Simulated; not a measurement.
# Electron bands of 1T-SnCl₂ bilayer in an electric field

1T-SnCl₂ bilayer, with a = 4.239 Å in the plane. A PBE calculation by the program (a plane-wave cutoff of 420 eV and 18 × 18 × 1 k-points). The field stands at right angles to the layer. Each panel has its zero at its own valence-band top.

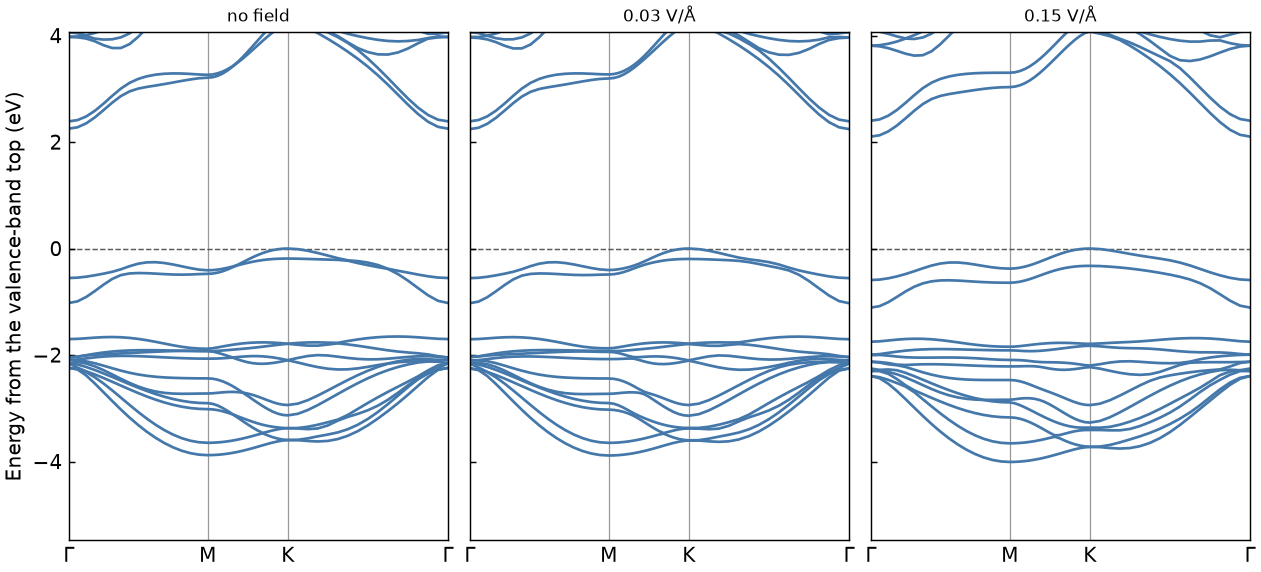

| field | gap on the path (eV) | smallest vertical gap (eV) | valence top | conduction bottom |
| --- | --- | --- | --- | --- |
| no field | 2.25 | 2.81 | K | Γ |
| 0.03 V/Å | 2.24 | 2.80 | K | Γ |
| 0.15 V/Å | 2.10 | 2.69 | K | Γ |

The gap on this path is largest with no field, 2.25 eV, and smallest with 0.15 V/Å, 2.10 eV. Gaps from PBE tend to fall short of measured ones, often by a third or more. Spin–orbit coupling is left out.

Run times and hardware (PBE-D3(BJ), SnCl2, 6 atoms, k-mesh 18×18×1, cutoff 420 eV), all on 2 threads of Arm Neoverse V1, shared host:

| run | wall time |
| --- | --- |
| SCF, bands and DOS | 61 s |
| SCF and bands | 51 s |
| SCF and bands (altered settings) | 48 s |
